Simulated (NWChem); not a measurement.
**Run report: C2H8Si (charge +1), single-point calculation**

C2H8Si, charge +1, multiplicity 2, computed with PBE0/MIDI!, UKS (NWChem 7.3.0).

The geometry is that of the parent species in another charge or spin state. The geometry comes from this level: PBE0-D4/def2-TZVP.

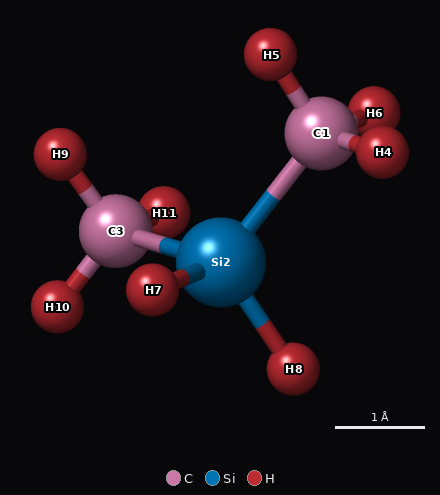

*The input geometry (ball-and-stick view, seen at a tilt; atoms are numbered from 1 in the order of the input).*

**The input**
```
start geom
memory 2200 mb
charge 1

geometry noautosym nocenter noautoz
C    -1.050200    0.967200   -0.661200
Si   -0.309200   -0.653200   -0.087600
C     1.346600   -0.392300    0.745700
H    -2.015800    0.806900   -1.146100
H    -0.391700    1.464600   -1.377800
H    -1.204900    1.644900    0.182100
H    -0.139900   -1.564200   -1.256100
H    -1.245100   -1.319300    0.863300
H     2.058200    0.075200    0.060400
H     1.772600   -1.342000    1.077400
H     1.244800    0.255200    1.620300
end

basis "ao basis" spherical bse
* library "MIDI!"
end

dft
xc pbe0
mult 2
grid fine
convergence energy 1e-08
iterations 100
mulliken
print low
end

task dft energy
```

Hardware: 1 thread of Intel Xeon @ 2.50GHz (Skylake/Cascade Lake), 12 GiB of memory available, shared host.

Run as:
```bash
nwchem geom.nw > geom.out
```

**Output**
```
Northwest Computational Chemistry Package (NWChem) 7.3.0
             --------------------------------------------------------

           Job information
           ---------------

    nwchem branch   = 7.3.0
    use scalapack   = T
    input           = geom.nw
    prefix          = geom.
    data base       = ./geom.db
    status          = startup
    nproc           =        1

           Memory information
           ------------------

    heap     =     72089598 doubles =      550.0 Mbytes
    stack    =     72089595 doubles =      550.0 Mbytes
    global   =    144179200 doubles =     1100.0 Mbytes (distinct from heap & stack)
    total    =    288358393 doubles =     2200.0 Mbytes
    verify   = yes
    hardfail = no

           Directory information
           ---------------------

  0 permanent = .
  0 scratch   = .

                                NWChem Input Module
                                -------------------

 Scaling coordinates for geometry "geometry" by  1.889725989
 (inverse scale =  0.529177249)

                             Geometry "geometry" -> ""
                             -------------------------

 Output coordinates in angstroms (scale by  1.889725989 to convert to a.u.)

  No.       Tag          Charge          X              Y              Z
 ---- ---------------- ---------- -------------- -------------- --------------
    1 C                    6.0000    -1.05020000     0.96720000    -0.66120000
    2 Si                  14.0000    -0.30920000    -0.65320000    -0.08760000
    3 C                    6.0000     1.34660000    -0.39230000     0.74570000
    4 H                    1.0000    -2.01580000     0.80690000    -1.14610000
    5 H                    1.0000    -0.39170000     1.46460000    -1.37780000
    6 H                    1.0000    -1.20490000     1.64490000     0.18210000
    7 H                    1.0000    -0.13990000    -1.56420000    -1.25610000
    8 H                    1.0000    -1.24510000    -1.31930000     0.86330000
    9 H                    1.0000     2.05820000     0.07520000     0.06040000
   10 H                    1.0000     1.77260000    -1.34200000     1.07740000
   11 H                    1.0000     1.24480000     0.25520000     1.62030000

      Atomic Mass
      -----------

      C                 12.000000
      Si                27.976930
      H                  1.007825

 Effective nuclear repulsion energy (a.u.)     114.1585124896

            Nuclear Dipole moment (a.u.)
            ----------------------------
        X                 Y               Z
 ---------------- ---------------- ----------------
    -4.6717805890   -10.7224942318    -1.3150603155

            XYZ format geometry
            -------------------
    11
 geometry
 C                    -1.05020000     0.96720000    -0.66120000
 Si                   -0.30920000    -0.65320000    -0.08760000
 C                     1.34660000    -0.39230000     0.74570000
 H                    -2.01580000     0.80690000    -1.14610000
 H                    -0.39170000     1.46460000    -1.37780000
 H                    -1.20490000     1.64490000     0.18210000
 H                    -0.13990000    -1.56420000    -1.25610000
 H                    -1.24510000    -1.31930000     0.86330000
 H                     2.05820000     0.07520000     0.06040000
 H                     1.77260000    -1.34200000     1.07740000
 H                     1.24480000     0.25520000     1.62030000

 ==============================================================================
                                internuclear distances
 ------------------------------------------------------------------------------
       center one      |      center two      | atomic units |  angstroms
 ------------------------------------------------------------------------------
    2 Si               |   1 C                |     3.53727  |     1.87184
    3 C                |   2 Si               |     3.53744  |     1.87193
    4 H                |   1 C                |     2.06422  |     1.09234
    5 H                |   1 C                |     2.06538  |     1.09295
    6 H                |   1 C                |     2.06522  |     1.09287
    7 H                |   2 Si               |     2.81815  |     1.49130
    8 H                |   2 Si               |     2.81804  |     1.49124
    9 H                |   3 C                |     2.06540  |     1.09296
   10 H                |   3 C                |     2.06442  |     1.09244
   11 H                |   3 C                |     2.06538  |     1.09295
 ------------------------------------------------------------------------------
                         number of included internuclear distances:         10
 ==============================================================================

 ==============================================================================
                                 internuclear angles
 ------------------------------------------------------------------------------
        center 1       |       center 2       |       center 3       |  degrees
 ------------------------------------------------------------------------------
    2 Si               |   1 C                |   4 H                |   111.03
    2 Si               |   1 C                |   5 H                |   110.88
    2 Si               |   1 C                |   6 H                |   110.88
    4 H                |   1 C                |   5 H                |   107.96
    4 H                |   1 C                |   6 H                |   107.96
    5 H                |   1 C                |   6 H                |   108.00
    1 C                |   2 Si               |   3 C                |   111.46
    1 C                |   2 Si               |   7 H                |   109.49
    1 C                |   2 Si               |   8 H                |   109.49
    3 C                |   2 Si               |   7 H                |   109.48
    3 C                |   2 Si               |   8 H                |   109.48
    7 H                |   2 Si               |   8 H                |   107.34
    2 Si               |   3 C                |   9 H                |   110.88
    2 Si               |   3 C                |  10 H                |   111.03
    2 Si               |   3 C                |  11 H                |   110.88
    9 H                |   3 C                |  10 H                |   107.96
    9 H                |   3 C                |  11 H                |   108.00
   10 H                |   3 C                |  11 H                |   107.96
 ------------------------------------------------------------------------------
                            number of included internuclear angles:         18
 ==============================================================================

 Summary of "ao basis" -> "" (spherical)
 ------------------------------------------------------------------------------
       Tag                 Description            Shells   Functions and Types
 ---------------- ------------------------------  ------  ---------------------
 *                           MIDI!                    on all atoms

                                 NWChem DFT Module
                                 -----------------

                      Basis "ao basis" -> "ao basis" (spherical)
                      -----
  [basis functions not shown]

 Summary of "ao basis" -> "ao basis" (spherical)
 ------------------------------------------------------------------------------
       Tag                 Description            Shells   Functions and Types
 ---------------- ------------------------------  ------  ---------------------
 C                           MIDI!                   5        9   3s2p
 Si                          MIDI!                   8       18   4s3p1d
 H                           MIDI!                   2        2   2s

  Caching 1-el integrals
   Time after variat. SCF:      0.2

     ---------------------------------------------
      Total Density - Mulliken Population Analysis
     ---------------------------------------------

    Atom       Charge   Shell Charges
 -----------   ------   -------------------------------------------------------
    1 C    6     7.19   1.99  0.94  0.55  1.66  2.04
    2 Si  14    13.58   2.00  1.98  0.87  0.50  5.90  1.60  0.55  0.18
    3 C    6     7.19   1.99  0.94  0.55  1.66  2.04
    4 H    1     0.63   0.47  0.16
    5 H    1     0.61   0.45  0.16
    6 H    1     0.61   0.45  0.16
    7 H    1     0.67   0.37  0.31
    8 H    1     0.67   0.37  0.31
    9 H    1     0.61   0.45  0.16
   10 H    1     0.63   0.47  0.16
   11 H    1     0.61   0.45  0.16

     --------------------------------------------
      Spin Density - Mulliken Population Analysis
     --------------------------------------------

    Atom       Charge   Shell Charges
 -----------   ------   -------------------------------------------------------
    1 C    6     0.06  -0.00 -0.00  0.00  0.03  0.03
    2 Si  14     0.32   0.00  0.00  0.00  0.00  0.00  0.20  0.08  0.03
    3 C    6     0.06   0.00  0.00  0.00  0.03  0.03
    4 H    1     0.00   0.00  0.00
    5 H    1     0.03   0.02  0.01
    6 H    1     0.03   0.02  0.01
    7 H    1     0.22   0.12  0.11
    8 H    1     0.22   0.12  0.11
    9 H    1     0.03   0.02  0.01
   10 H    1     0.00   0.00  0.00
   11 H    1     0.03   0.02  0.01
   Time prior to 1st pass:      0.2

           Memory utilization after 1st SCF pass:
           Heap Space remaining (MW):       36.00            36000222
          Stack Space remaining (MW):       72.09            72088740

   convergence    iter        energy       DeltaE   RMS-Dens  Diis-err    time
 ---------------- ----- ----------------- --------- --------- ---------  ------
 d= 0,ls=0.0,diis     1   -367.8111495026 -4.82D+02  1.07D-02  2.38D-01     2.7
                                                     1.67D-02  2.07D-01
 d= 0,ls=0.0,diis     2   -367.7617316932  4.94D-02  7.87D-03  2.74D-01     4.7
                                                     1.55D-02  2.11D-01
 d= 0,ls=0.0,diis     3   -367.8790864731 -1.17D-01  2.62D-03  4.68D-02     6.8
                                                     2.52D-03  3.75D-02
 d= 0,ls=0.5,diis     4   -367.9063865583 -2.73D-02  6.69D-04  5.35D-03     8.9
                                                     4.02D-04  2.40D-03
 d= 0,ls=0.5,diis     5   -367.9083639681 -1.98D-03  6.03D-04  1.97D-03    11.3
                                                     2.57D-04  9.34D-04
  Resetting Diis
 d= 0,ls=0.5,diis     6   -367.9093982233 -1.03D-03  3.78D-04  3.85D-04    13.4
                                                     1.60D-04  1.90D-04
 d= 0,ls=0.5,diis     7   -367.9096596797 -2.61D-04  2.11D-04  6.34D-05    15.5
                                                     9.69D-05  3.39D-05
 d= 0,ls=0.5,diis     8   -367.9097167473 -5.71D-05  9.70D-05  1.20D-05    17.6
                                                     5.68D-05  1.35D-05
 d= 0,ls=0.5,diis     9   -367.9097327923 -1.60D-05  5.22D-05  2.62D-06    19.7
                                                     4.76D-05  4.58D-06
 d= 0,ls=0.5,diis    10   -367.9097398105 -7.02D-06  2.94D-05  7.18D-07    21.9
                                                     3.63D-05  2.32D-06
 d= 0,ls=0.5,diis    11   -367.9097435944 -3.78D-06  1.59D-05  1.86D-07    24.0
                                                     2.56D-05  1.36D-06
 d= 0,ls=0.5,diis    12   -367.9097457418 -2.15D-06  9.21D-06  3.61D-08    26.4
                                                     1.88D-05  8.96D-07
 d= 0,ls=0.5,diis    13   -367.9097471888 -1.45D-06  8.28D-06  1.78D-08    29.0
                                                     1.50D-05  6.32D-07
 d= 0,ls=0.5,diis    14   -367.9097482153 -1.03D-06  5.20D-06  4.93D-08    32.1
                                                     1.16D-05  4.89D-07
 d= 0,ls=0.5,diis    15   -367.9097489389 -7.24D-07  6.91D-06  4.40D-08    35.0
                                                     1.12D-05  3.56D-07
 d= 0,ls=0.5,diis    16   -367.9097494696 -5.31D-07  4.17D-06  8.31D-08    37.9
                                                     9.41D-06  3.11D-07
 d= 0,ls=0.5,diis    17   -367.9097498981 -4.29D-07  3.29D-06  7.56D-08    40.8
                                                     8.96D-06  2.48D-07
 d= 0,ls=0.5,diis    18   -367.9097502626 -3.64D-07  1.63D-06  5.99D-08    43.5
                                                     7.34D-06  2.02D-07
 d= 0,ls=0.5,diis    19   -367.9097505543 -2.92D-07  8.66D-07  3.64D-08    46.3
                                                     6.78D-06  1.63D-07
 d= 0,ls=0.5,diis    20   -367.9097508081 -2.54D-07  5.09D-07  2.01D-08    49.0
                                                     6.17D-06  1.40D-07
 d= 0,ls=0.5,diis    21   -367.9097510313 -2.23D-07  4.19D-07  9.38D-09    51.7
                                                     5.46D-06  1.28D-07
 d= 0,ls=0.5,diis    22   -367.9097512246 -1.93D-07  3.16D-07  4.50D-09    54.4
                                                     5.10D-06  1.24D-07
 d= 0,ls=0.5,diis    23   -367.9097514038 -1.79D-07  8.70D-07  3.13D-09    57.1
                                                     3.04D-06  1.26D-07
 d= 0,ls=0.5,diis    24   -367.9097514950 -9.12D-08  7.07D-07  8.11D-09    59.7
                                                     1.83D-06  1.31D-07
 d= 0,ls=0.5,diis    25   -367.9097515371 -4.21D-08  6.28D-07  1.41D-08    62.5
                                                     1.23D-06  1.36D-07
 d= 0,ls=0.5,diis    26   -367.9097515376 -5.56D-10  1.89D-06  2.03D-08    65.5
                                                     3.32D-06  1.42D-07

         Total DFT energy =     -367.909751424014
      One electron energy =     -724.903490518384
           Coulomb energy =      276.905819324722
    Exchange-Corr. energy =      -34.070592719949
 Nuclear repulsion energy =      114.158512489598

 Numeric. integr. density =       32.999999592159

     Total iterative time =     68.3s

     ---------------------------------------------
      Total Density - Mulliken Population Analysis
     ---------------------------------------------

    Atom       Charge   Shell Charges
 -----------   ------   -------------------------------------------------------
    1 C    6     6.89   1.99  0.81  0.66  1.50  1.92
    2 Si  14    13.35   2.00  1.97  0.77  0.45  5.85  1.59  0.52  0.20
    3 C    6     6.89   1.99  0.81  0.66  1.50  1.92
    4 H    1     0.72   0.55  0.17
    5 H    1     0.70   0.53  0.16
    6 H    1     0.70   0.54  0.16
    7 H    1     0.82   0.48  0.34
    8 H    1     0.82   0.48  0.34
    9 H    1     0.70   0.54  0.17
   10 H    1     0.72   0.55  0.17
   11 H    1     0.70   0.53  0.16

     --------------------------------------------
      Spin Density - Mulliken Population Analysis
     --------------------------------------------

    Atom       Charge   Shell Charges
 -----------   ------   -------------------------------------------------------
    1 C    6     0.03  -0.00  0.00 -0.00  0.03  0.01
    2 Si  14     0.09  -0.00 -0.00 -0.01 -0.05  0.00  0.12 -0.03  0.05
    3 C    6     0.04  -0.00  0.00 -0.00  0.03  0.01
    4 H    1    -0.00  -0.00 -0.00
    5 H    1     0.04   0.03  0.01
    6 H    1     0.04   0.03  0.01
    7 H    1     0.35   0.19  0.16
    8 H    1     0.35   0.19  0.16
    9 H    1     0.04   0.03  0.01
   10 H    1    -0.00  -0.00 -0.00
   11 H    1     0.04   0.03  0.01

     -------------------------------------------
      Total Density - Lowdin Population Analysis
     -------------------------------------------

    Atom       Charge   Shell Charges
 -----------   ------   -------------------------------------------------------
    1 C    6     6.47   1.98  0.65  0.43  1.44  1.97
    2 Si  14    13.46   2.00  1.95  0.62  0.43  5.78  1.51  0.91  0.27
    3 C    6     6.47   1.98  0.65  0.43  1.44  1.97
    4 H    1     0.83   0.51  0.32
    5 H    1     0.81   0.50  0.31
    6 H    1     0.81   0.50  0.31
    7 H    1     0.84   0.44  0.40
    8 H    1     0.84   0.44  0.40
    9 H    1     0.81   0.50  0.31
   10 H    1     0.83   0.51  0.32
   11 H    1     0.81   0.50  0.31

     ------------------------------------------
      Spin Density - Lowdin Population Analysis
     ------------------------------------------

    Atom       Charge   Shell Charges
 -----------   ------   -------------------------------------------------------
    1 C    6     0.04  -0.00 -0.00 -0.00  0.03  0.02
    2 Si  14     0.20  -0.00 -0.00 -0.01 -0.01  0.01  0.10  0.05  0.07
    3 C    6     0.04  -0.00 -0.00 -0.00  0.03  0.02
    4 H    1    -0.00  -0.00 -0.00
    5 H    1     0.03   0.03  0.01
    6 H    1     0.03   0.03  0.01
    7 H    1     0.29   0.18  0.11
    8 H    1     0.29   0.18  0.11
    9 H    1     0.03   0.03  0.01
   10 H    1    -0.00  -0.00 -0.00
   11 H    1     0.03   0.03  0.01

     --------------------------
     Expectation value of S2:
     --------------------------
      <S2> =      0.7600 (Exact =     0.7500)

 Task  times  cpu:       68.4s     wall:       68.4s
 Total times  cpu:       68.5s     wall:       68.5s
```

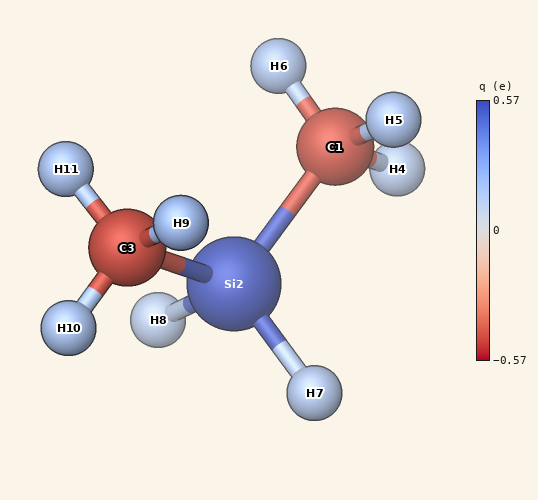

*Löwdin charges, as the colour of each atom (ball-and-stick view, seen at a tilt; atoms are numbered from 1 in the order of the input).*

By element: C −0.47, Si +0.54 and H +0.16 to +0.19 e.

**Key numbers**

```json
{"quantity": "outcome", "value": "converged"}
{"quantity": "total energy", "value": "−367.909751 hartree"}
{"quantity": "⟨S²⟩", "value": "0.760"}
{"quantity": "wall time", "value": "69 s"}
{"quantity": "peak memory", "value": "0.12 GiB"}
```
